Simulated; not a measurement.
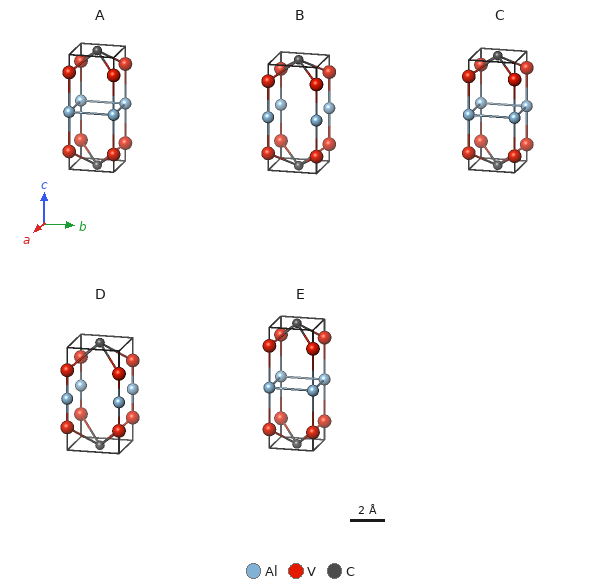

5 geometries from one relaxation of solid AlV₂C (a generated structure, set up in P4/mmm) (coarse preliminary run), in shuffled order. The picture is a ball-and-stick view of the cell of the calculation, seen slightly off an axis.

The calculation used DFT PBE, scalar-relativistic, plane waves, PAW. Set-up: plane-wave cutoff 420 eV; k-point mesh 6 × 6 × 4; occupations gaussian; smearing width 0.1 eV; collinear spin; cell and atoms relaxed; force threshold 0.04 eV/Å; at most 70 steps.

Q: Put them in the order of the run, from the start to the converged end.

A: D, B, C, A, E. They are steps 0, 2, 3, 4, 11, at +3480 meV per atom, +530 meV per atom, +196 meV per atom, +50.1 meV per atom relative to the last. Over 9 accepted moves (11 points after the start) the energy falls by 3480 meV per atom. Largest force component: 20 eV/Å at the start, 0.038 eV/Å at the end. Pressure: 20.36 GPa at the start and −0.13 GPa at the end. At 2 points the geometry stayed and the basis and grid were re-selected for the new cell (energy shift of 6.7 meV per atom at most each time). The largest moves relative to the cell, 0.50 Å, are those of V atoms. C and Al stay in place. Cell: a = b 3.163 → 2.661 Å (−15.9 %), c 6.264 → 7.370 Å (+17.7 %). Volume −16.7 %. Some distances before and after: Al–V 1.744 → 2.553 Å, V–V 2.777 → 2.265 Å, Al–Al 3.163 → 2.661 Å, V–V 3.163 → 2.661 Å. The space group stays P4/mmm (No. 123). The program noted that the starting moments weren't kept. The run may lie on a higher electronic state than the lowest, so the end point isn't shown to be the ground-state structure. Cost: 2.6 min on 1 thread of AMD EPYC 7R43 64-Core Processor (Zen 3), with other jobs on the host, peak memory 0.45 GiB.
